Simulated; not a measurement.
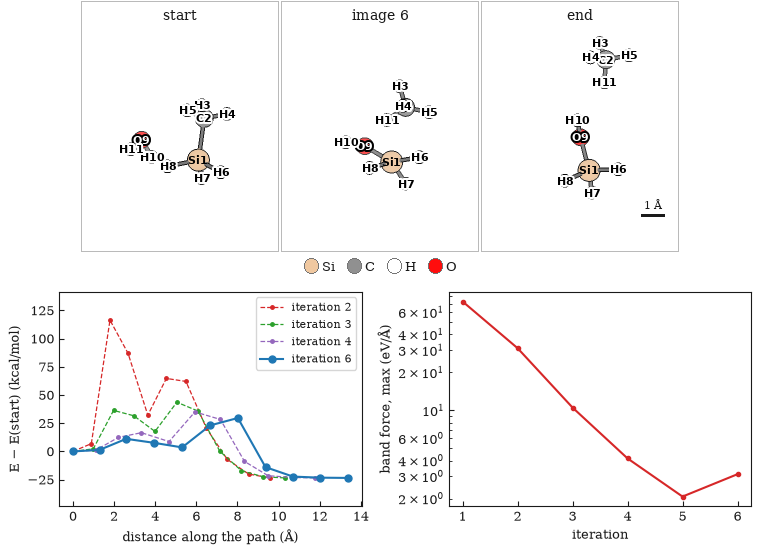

NEB run on CH₈OSi, made up at the start of CH6Si and H2O. Images are numbered from 0 (start) to 10 (end). The plot follows the band through its iterations. A ball-and-stick model, seen from a free direction.

Theory: RKS BLYP/6-31G*. Settings: 9 movable images; climbing image; force threshold 0.03 eV/Å; iteration limit 6; starting path through a guess of the saddle point.

Did the band converge, and can the barrier be trusted?

Answer. The result isn't final. The band hadn't converged when the run stopped after 6 iterations. The largest component of the band force went from 73 to 3.1 eV/Å. The barrier read from it is provisional: over the last two iterations the highest image moved from 35.1 kcal/mol to 29.6 kcal/mol. The iteration limit was low. The first iteration put the highest image at 506.5 kcal/mol. Forward barrier 29.6 kcal/mol, backward barrier 53.1 kcal/mol, with image 6 at the top; the reaction energy is −23.5 kcal/mol. The profile has 2 maxima (images 2, 6) with a dip at image 4 (+3.6 kcal/mol), which on an unconverged band is provisional.

Limits of the set-up: the start holds two separate molecules, 2.7 Å apart at their closest, whose relative position is a soft coordinate and is computed without a dispersion correction.

Time and hardware: the BLYP/6-31G* path search behind this (11 atoms in its input) lasted 96 s of wall time on one thread of Arm Neoverse V2, with a peak memory of 0.1 GiB. Command: `dft run input.yaml --threads 1 --pin off --max-ram 2048MiB --backend cpu --events-out ev --progress --plain --runs-dir out`. The host was shared, so the time is rough. The program was a development build.
